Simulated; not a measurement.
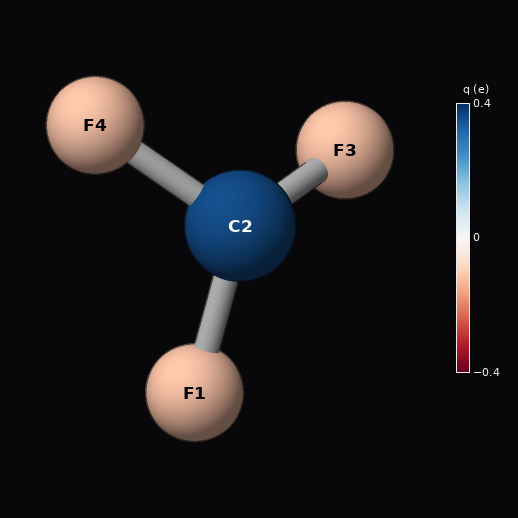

Atoms are coloured by their Mulliken charges. Charge 0, doublet. Computed geometry: PBE-D4/def2-SVP optimisation. No frequency run is at hand to confirm it as a minimum. Method: UKS PBE-D4/def2-SVP.

Give the Mulliken charges atom by atom.

| atom | value (e) |
| --- | --- |
| F1 | −0.12 |
| C2 | 0.35 |
| F3 | −0.12 |
| F4 | −0.12 |

Mulliken values depend strongly on the basis set and can even reverse the polarity of a bond.

Timing: the run behind this (4 atoms in its input) needed 33 s (wall time) on 2 threads of Arm Neoverse V1. The host was shared with other jobs. The program was a development build.
